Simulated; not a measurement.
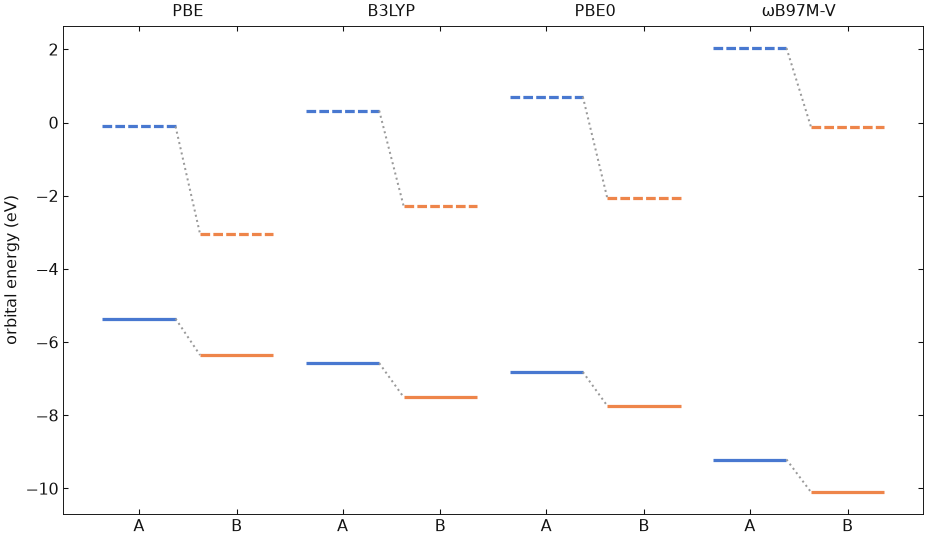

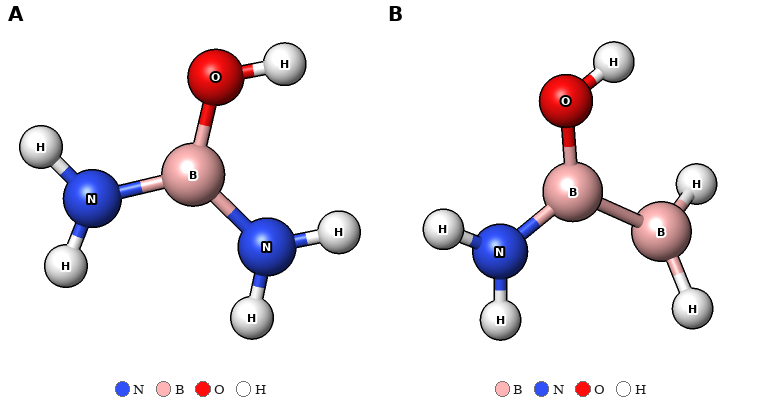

One change: A, BN₂H₅O (SMILES NB(N)O), becomes B, B₂NH₅O (SMILES BB(N)O). NH₂ on B is replaced by BH₂. HOMO (solid) and LUMO (dashed) computed in def2-TZVPP at PBE0-D4/def2-TZVP geometries, both minima by their frequencies, gas phase. Empty levels above zero depend strongly on the basis.

What does the change do to HOMO and LUMO?

Answer. PBE: the HOMO falls by 1.00 eV, the LUMO falls by 2.93 eV, and the separation goes from 5.25 to 3.32 eV. B3LYP: the HOMO falls by 0.93 eV, the LUMO falls by 2.61 eV, and the separation goes from 6.90 to 5.22 eV. PBE0: the HOMO falls by 0.92 eV, the LUMO falls by 2.77 eV, and the separation goes from 7.52 to 5.68 eV. ωB97M-V: the HOMO falls by 0.89 eV, the LUMO falls by 2.15 eV, and the separation goes from 11.24 to 9.98 eV.

Do the functionals agree on the effect?

Answer. They agree on the direction for both levels; the HOMO shift lies between −1.00 and −0.89 eV and the LUMO shift between −2.93 and −2.15 eV, while the separations themselves differ by up to 6.7 eV between functionals.
